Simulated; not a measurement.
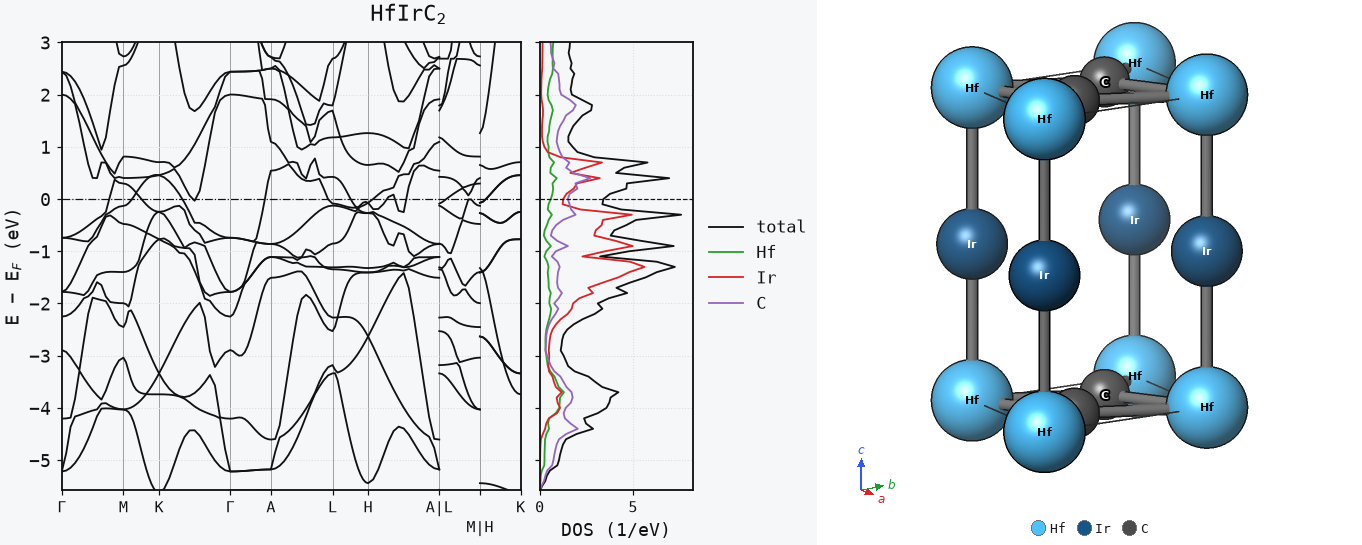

Band structure and density of states, beside the structure. Energies are counted from the Fermi level. The partial curves are projected on Löwdin-orthogonalised atomic shells.

System: HfIrC₂, space group P6/mmm (No. 191), 4 atoms in the cell.

```cif
data_structure
_symmetry_space_group_name_H-M 'P6/mmm'
_symmetry_Int_Tables_number 191
_cell_length_a 3.9138
_cell_length_b 3.9138
_cell_length_c 5.1398
_cell_angle_alpha 90.000
_cell_angle_beta 90.000
_cell_angle_gamma 120.000
_cell_volume 68.18
loop_
_atom_site_label
_atom_site_type_symbol
_atom_site_symmetry_multiplicity
_atom_site_Wyckoff_symbol
_atom_site_fract_x
_atom_site_fract_y
_atom_site_fract_z
_atom_site_occupancy
Hf1 Hf 1 a 0.00000 0.00000 0.00000 1
Ir1 Ir 1 b 0.00000 0.00000 0.50000 1
C1 C 2 c 0.33333 0.66667 0.00000 1
```

Computed with an electronic-structure code: DFT PBE, scalar-relativistic, plane waves, PAW, no spin polarisation, 12×12×10 k mesh, 420 eV cutoff, Gaussian smearing of 0.1 eV.

**Does this material conduct, going by its bands?**

A metal: 3 bands cross the Fermi level along this path.

**Which levels at M lie nearest to the Fermi level?**

At M the nearest levels lie 0.13 eV below and 0.30 eV above the Fermi level.

The structure is an invented one, so it need not be a known or stable phase. Spin-orbit coupling is left out, which matters for Ir and Hf.

Cost: the PBE single point behind this (4 atoms in its input) took 52 s (wall time) on one thread of Arm Neoverse V2, with a peak memory of 0.55 GiB. The command was `dft run input.yaml --threads 1 --pin off --max-ram 2048MiB --backend cpu --events-out ev --progress --plain --runs-dir out`. The host was shared with other jobs. The program was a development build.
